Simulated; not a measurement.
# H-capped Ge nanowire along [112] with a Si core (78 atoms) in motion, part 3 of 3

Wanted: a short trajectory of H-capped Ge nanowire along [112] with a Si core (78 atoms) with its pair distributions.

Kohn-Sham DFT, PBEsol, PAW (set soft_2), plane waves.

The cell: 9 Si, 27 Ge and 42 H. Only the Γ point is sampled, in a cell whose periodic width is 21 Å.

So far. Step 3 (Dynamics started at 900 K): Over the second half of 74 fs the temperature averages 561 K with swings of 64 K r.m.s. The conserved energy stays within 0.19 meV/atom, peak to peak. From first frame to last H has the largest mean square displacement, 0.34 Å² at the end; the farthest move is 1.11 Å. The mean temperature of 561 K lies well off the 900 K of the input, so the thermostat hasn't yet brought the run to equilibrium. The run spans 0.07 ps, too short for its means to be equilibrium values.

### 5. Single point at the last frame

The last frame is solved once more, with the analyses that the dynamics left out.

Contents of input.yaml:

```yaml
crystal:
  lattice:
    - [16.49929, 0.0, 0.0]
    - [0.0, 17.14331, 0.0]
    - [0.0, 0.0, 20.78882]
  atoms:
    - { symbol: Si, position: [0.48764, 0.5736, 0.05415] }
    - { symbol: Ge, position: [0.49483, 0.61214, 0.16375] }
    - { symbol: Ge, position: [0.4108, 0.3808, 0.10393] }
    - { symbol: Ge, position: [0.39037, 0.4095, 0.21571] }
    [... 68 atom lines left out ...]
    - { symbol: H, position: [0.68354, 0.38339, 0.7287] }
    - { symbol: H, position: [0.55812, 0.28515, 0.78304] }
    - { symbol: H, position: [0.68239, 0.38896, 0.93008] }
    - { symbol: H, position: [0.70233, 0.60873, 0.86403] }
    - { symbol: H, position: [0.70138, 0.57155, 0.68521] }
    - { symbol: H, position: [0.64008, 0.70432, 0.69073] }
kpoints:
  mp_grid: { grid: [1, 1, 1] }
hamiltonian:
  xc: pbesol
scf:
  occupations: { method: fixed }
output:
  forces: true
  populations: true
  dos:
    method: { smearing: { sigma: 0.1 } }
    de: 0.1
    projected:
      site_lists:
        Ge: [Ge]
        H: [H]
        Si: [Si]
        wire: [0, 1, 2, 3, 4, 5, 6, 7, 8, 9, 10, 11, 12, 13, 14, 15, 16, 17, 18, 19, 20, 21, 22, 23, 24, 25, 26, 27, 28, 29, 30, 31, 32, 33, 34, 35]
        hydrogen: [36, 37, 38, 39, 40, 41, 42, 43, 44, 45, 46, 47, 48, 49, 50, 51, 52, 53, 54, 55, 56, 57, 58, 59, 60, 61, 62, 63, 64, 65, 66, 67, 68, 69, 70, 71, 72, 73, 74, 75, 76, 77]
  eigenvalues: true
  write_density: true
  write_potential: true
  volumetric_format: npy
  elf: true
```

Run with:

```sh
$ dft run input.yaml --threads 8 --pin off --max-ram 15872MiB --backend cpu --events-out ev --progress --plain --runs-dir out
```

Numbers of over 12 decimals in the logs are rounded to 6 here.

The program printed:

```text
[...]
Crystal: 78 atoms, lattice volume = 5880.169 Å³
Basis set: ecut = 420 eV, 114891 PW (Γ), exchange–correlation on 240×240×288 points (8 copies of the dense FFT grid, shifted against one another)
Bands: 306, of which v1, the nominal top of the filled ones, is band 228 counted from 1 (227 counted from 0)
Symmetry: 1 space group operations
[...]
k-points: 1
[...]
SCF iter   1: F=—  HF=-121078.446133 eV  |F-HF|=—  |Δ(HF+E_count)|=         —  Δρ=2.31e-3  dr2=5.69e-1  ethr=1.77e-3  ⟨swp⟩=5.0  Hψ=989  notcnv=0  defer=71
[...]
SCF iter   9: F=-121078.332099 eV  HF=-121078.332099 eV  |F-HF|=1.50e-7  |Δ(HF+E_count)|=   1.32e-6  Δρ=8.47e-7  dr2=8.02e-8  ethr=2.19e-11  ⟨swp⟩=23.0  Hψ=3283  notcnv=0
SCF 1 converged in 9 iterations: F = -121078.332099 eV  dr2 = 8.02e-8
[...]
WARN: The output density's exchange-correlation potential varies sharply where the density is thin. Do not read a vacuum level from v_tot or v_xc, or from such a field of the output density. On a cell that repeats whose density bears no net charge and no dipole along the vacuum's axis use v_es (v_loc + v_h of the components); [...]
SCF converged after 9 iterations
Free energy (F): -121078.332099 eV
[...]
Internal energy: -121078.332099 eV  (E = F + TS)
E sigma→0 (E₀):  -121078.332099 eV
Fermi energy:    -3.538964 eV
[...]
--- Forces (eV/Å), atoms counted from 1 ---
  atom   1  Si     0.81280205    -0.15666156     0.39326599
  atom   2  Ge    -1.09102497     0.30977094     0.37170650
  atom   3  Ge    -1.69687803     0.49997317     0.26528074
  atom   4  Ge    -0.46101549     0.00023556     1.28509478
  atom   5  Ge     0.32912883     1.45952241    -1.53067913
  atom   6  Ge    -0.66912129    -1.03467767    -0.62921662
  atom   7  Si     0.52129463    -1.26449236    -0.02259691
  atom   8  Si    -0.07452255     1.08244869    -1.13996025
  atom   9  Si     0.62256257     0.17432102     1.12444332
  atom  10  Ge     0.16557622     0.32136391    -1.04615793
  atom  11  Ge     0.34623988     0.00659354     0.54862862
  atom  12  Ge    -2.52969459    -0.25321495    -0.13008446
  atom  13  Ge    -1.04790761    -0.45924434     0.24688655
  atom  14  Ge    -1.41868955     0.01086339    -0.08302390
[...]
atom  77  H      0.31947173    -0.08654647     0.58985994
  atom  78  H      0.04520571     0.21680922    -0.22636411
  max |Σ_I F_I| component: 2.43e-4 eV/Å
--- Band table (eV) ---
[...]
--- Löwdin populations: 78 sites ---
  site symbol       q [e]
     0     Si      3.9215
     1     Ge     13.9861
     2     Ge     13.8702
[...]
77      H      0.9960
  spilling = 0.005009 (of n_electrons = 456.000000)
```

The job ended after 27 s (8 threads of Arm Neoverse V2, shared host; peak memory 5.6 GiB).

The program notes that the exchange-correlation potential is rough where the density is thin.

Numbers from this run:

* free energy: -121078.3321 eV
* free energy per atom: -1552.2863 eV/atom
* SCF cycles: 9
* r.m.s. force component: 0.6708 eV/Å
* longest force: 2.546 eV/Å
* Fermi energy: -3.539 eV
* gap (highest filled to lowest empty level): 2.259 eV
* spilling of the projection: 0.005009

Length of the force by element:

```
element  coordination  atoms  mean length of the force (eV/Å)  spread  least  most
     Ge           all     27                             1.31   0.500  0.594  2.55
      H           all     42                            0.820   0.342  0.191  2.02
     Si           all      9                             1.39   0.453  0.881  2.16
```

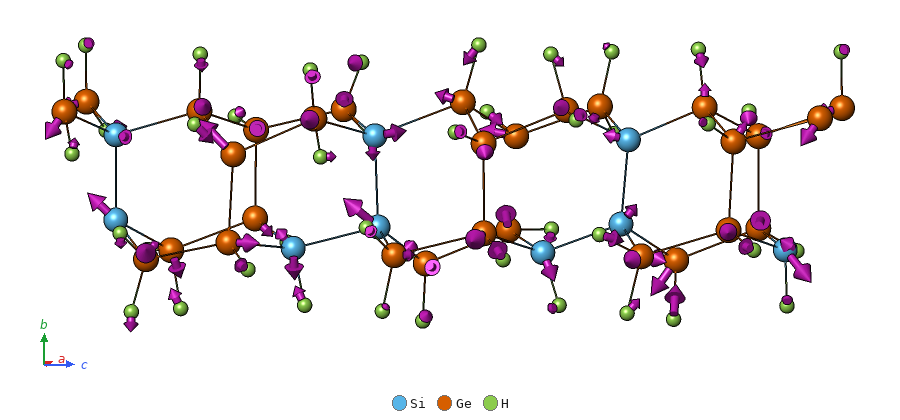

Forces as arrows; the longest in the cell is 2.55 eV/Å. Some periodic images of atoms are drawn too.

Löwdin charges by element (they lack the spilled electrons, 0.029 e an atom on average):

```
element  coordination  atoms  mean charge (e)  spread    least    most
     Ge           all     27           0.0778  0.0379   0.0139   0.150
      H           all     42           -0.014  0.0132  -0.0471  0.0135
     Si           all      9           0.0858   0.035   0.0495   0.159
```

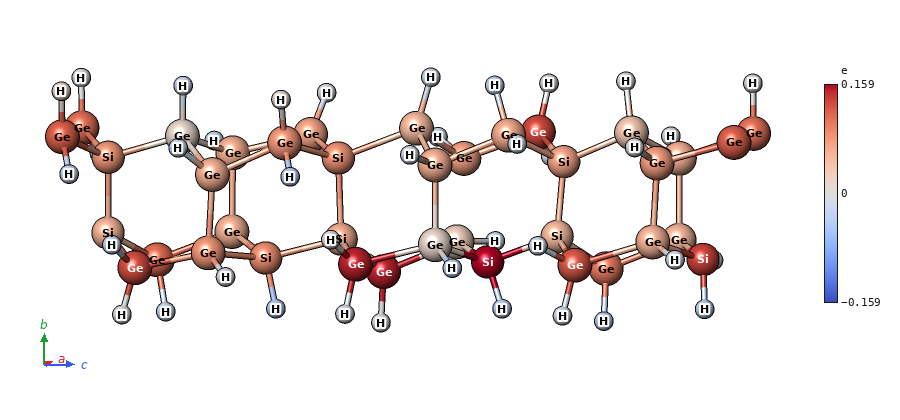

Atoms coloured by Löwdin charge. Some periodic images of atoms are drawn too.

By region:

```
  region  atoms  mean length of the force (eV/Å)
    wire     36                             1.33
hydrogen     42                             0.82
```

States in the cell by windows of 1 eV, zero at the Fermi level; the larger projections on atomic orbitals stand beside the total:

```
from (eV)  to (eV)  total  wire  Ge p   H s  hydrogen  Ge s  Si p
      -18      -12    0.0   0.0   0.0   0.0       0.0   0.0   0.0
      -12      -11    0.2   0.1   0.0   0.0       0.0   0.1   0.0
      -11      -10    6.6   5.9   0.6   0.7       0.7   3.7   0.2
      -10       -9   16.2  14.1   1.7   2.0       2.0   9.3   1.0
       -9       -8   13.0  10.9   1.5   2.0       2.0   7.1   0.9
       -8       -7    9.9   7.9   1.5   1.9       1.9   4.6   0.8
       -7       -6   15.3  12.1   3.2   3.0       3.0   5.5   1.6
       -6       -5    6.0   4.6   1.5   1.3       1.3   1.3   0.6
       -5       -4    6.6   4.4   2.4   2.0       2.0   0.6   0.5
       -4       -3   29.2  18.3  14.3  10.4      10.4   0.3   3.3
       -3       -2   33.3  22.5  17.1  10.4      10.4   0.5   4.7
       -2       -1   33.3  26.5  17.8   6.5       6.5   0.6   7.9
       -1        0   15.7  13.2   9.9   2.3       2.3   0.3   2.9
        0        1    0.6   0.6   0.4   0.1       0.1   0.0   0.1
        1        2    0.0   0.0   0.0   0.0       0.0   0.0   0.0
        2        3   18.7  14.2   6.0   3.0       3.0   4.0   3.0
        3        4   31.3  21.5  10.8   5.6       5.6   5.2   4.0
        4        5   42.7  23.8  15.0   8.3       8.3   2.9   4.3
```

With fixed occupations the program's Fermi level is the highest filled level; weight inside the gap is the broadening of levels at its edges.

Between -24 and -18 eV lie 270 more states.

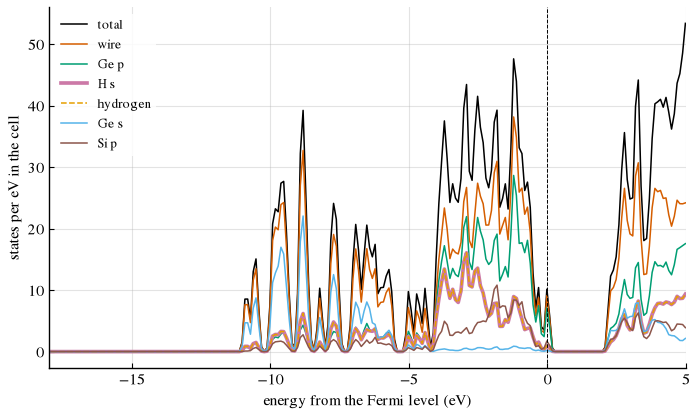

Total and projected density of states, with the broadening of the input.

The levels nearest the highest filled one (over half full), pooled over k-points and spins:

```
level less the highest filled one (eV)  occupation
                                -0.761           2
                                -0.729           2
                                -0.635           2
                                -0.561           2
                                -0.325           2
                                     0           2
                                  2.26           0
                                  2.42           0
                                  2.55           0
                                  2.64           0
                                  2.73           0
                                  2.77           0
```

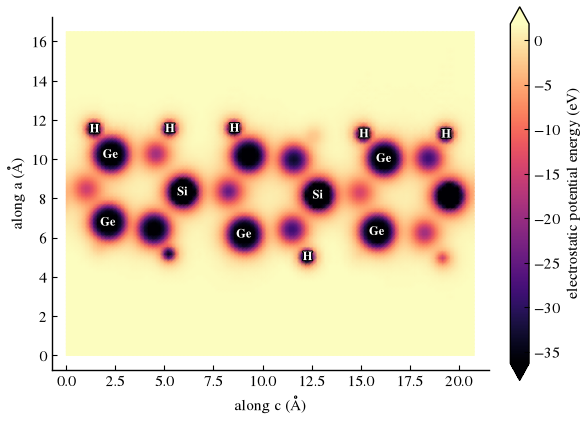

Electrostatic potential energy in the ca plane at fractional y = 0.385, with atoms of Ge and Si and H within 0.2 Å of it. With pseudopotentials it is smooth inside the atoms' cores, unlike the true potential.

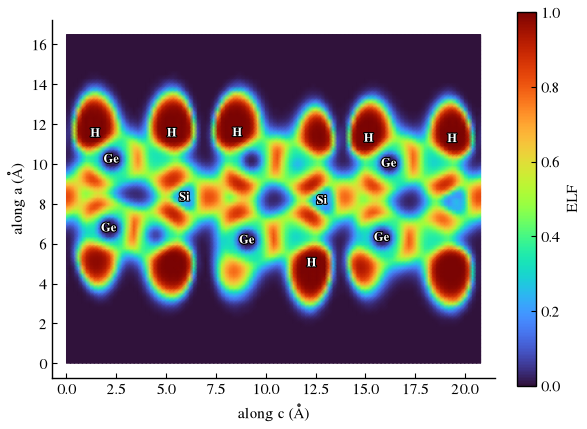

ELF in the ca plane at fractional y = 0.385, with atoms of Ge and Si and H within 0.2 Å of it. It is the smooth field of the valence electrons, not physical close to the nuclei.

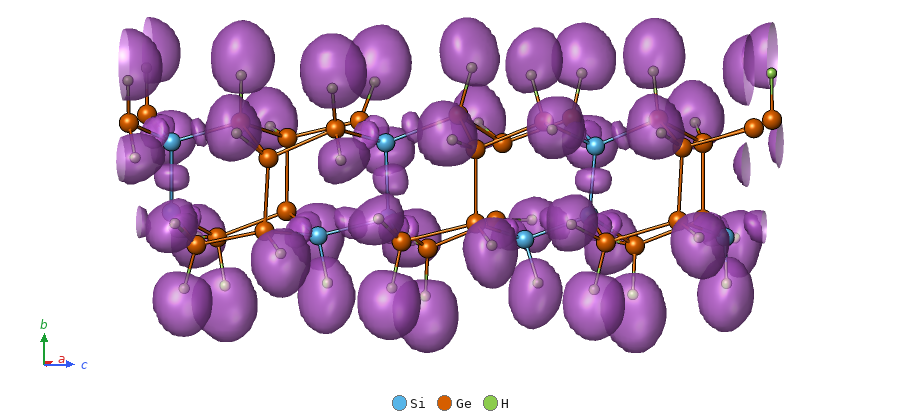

Surface of ELF = 0.85.

Mean Löwdin charges: Ge +0.08, H -0.01, Si +0.09 e (they miss 0.50 % of the electrons, so they add up to more than the cell's charge). Charges this small depend on the projection, at times even in sign. The largest share in the top eV of filled states is Ge p (64 % of the projected weight), and in the lowest eV of empty states Ge p (36 % of the projected weight).

The surroundings of Si15, whose charge lies farthest from its element's mean, nearest first, numbered as they follow in the input and with coordinates relative to it.

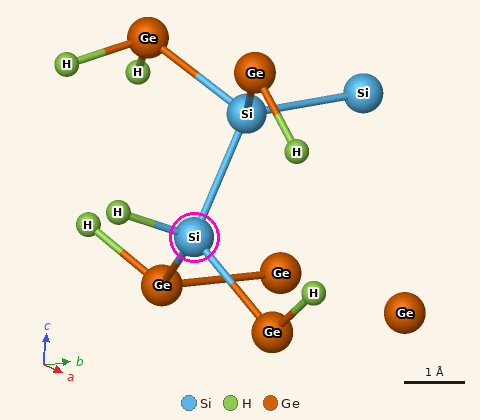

The atoms of the table, within 3.9 Å (arrows a, b, c point along x, y, z); some may hide others; the central atom is ringed.

```
atom      x      y      z  distance (Å)  bonds  Löwdin charge (e)     Fx     Fy  Fz (eV/Å)
Si15   0.00   0.00   0.00          0.00      4               0.16  -0.49  -1.07       0.53
 H52  -0.23  -1.42   0.48          1.51      1              -0.03   0.25  -0.18      -0.41
Ge30   1.80   0.51  -1.24          2.25      4               0.03   1.71   0.96      -0.45
Si24   0.14   0.79   2.13          2.27      4               0.05   0.35   0.65       0.48
Ge12  -1.75   0.60  -1.33          2.28      4               0.01  -2.53  -0.25      -0.13
 H69   3.00   0.48  -0.26          3.05      1              -0.02   0.32  -0.53      -0.13
 H48  -3.14  -0.04  -0.58          3.20      1              -0.03   1.22   0.75      -0.68
Ge19  -1.86   0.02   3.01          3.53      4               0.12  -1.30  -0.14      -0.35
 H55  -1.95  -1.53   2.64          3.62      1              -0.01   0.03   0.54       0.47
 H54  -3.03   0.66   2.06          3.72      1              -0.02   0.67  -0.33       0.94
Ge31   1.98   3.05  -1.06          3.79      4               0.07  -0.16   0.27      -1.46
Ge13  -1.83   3.05  -1.33          3.79      4               0.06  -1.05  -0.46       0.25
Ge33   1.86  -0.27   3.36          3.85      4               0.10  -0.44  -1.46      -0.98
Si17   0.21   3.07   2.32          3.86      4               0.07  -0.41   0.23      -0.82
 H73   3.11  -0.15   2.30          3.87      1               0.00  -0.73  -0.37       1.07
```

The column of bonds counts only the pairs H-Ge within 1.89 Å, H-Si within 1.78 Å, Ge-Ge within 2.98 Å, Ge-Si within 3.02 Å, Si-Si within 2.88 Å; other neighbours, such as metal atoms beside each other in a compound, aren't counted, and periodic images can show an atom twice.

### 6. Results

```
mean temperature, second half                                : 561.4 K
temperature swing, second half                               : 63.8 K
slope of the conserved energy against time, by least squares : 0.3071 meV/atom/ps
free energy per atom                                         : -1552.2863 eV/atom
r.m.s. force component                                       : 0.6708 eV/Å
gap (highest filled to lowest empty level)             : 2.259 eV
wall time of the 3 DFT runs                                  : 23 min
```

What this shows: Over the second half of 74 fs the temperature averages 561 K with swings of 64 K r.m.s. The conserved energy stays within 0.19 meV/atom, peak to peak. The mean temperature of 561 K lies well off the 900 K of the input, so the thermostat hasn't yet brought the run to equilibrium. The run spans 0.07 ps, too short for its means to be equilibrium values. With the cutoffs above, all Ge atoms have 4, all H atoms have 1 and all Si atoms have 4 bonded neighbours. The highest filled and lowest empty levels differ by 2.26 eV (at Γ alone); a semilocal functional tends to put such gaps too low.

[Logs are printed without paths, hosts, clocks, repeated set-up lines and the standing remarks that a program may print on its own settings, such as how far it seeks lower states.]

[Hosts, paths, dates, database ids (printed as entryN), source tags and the programs' standing remarks are cut or masked in the printed files.]
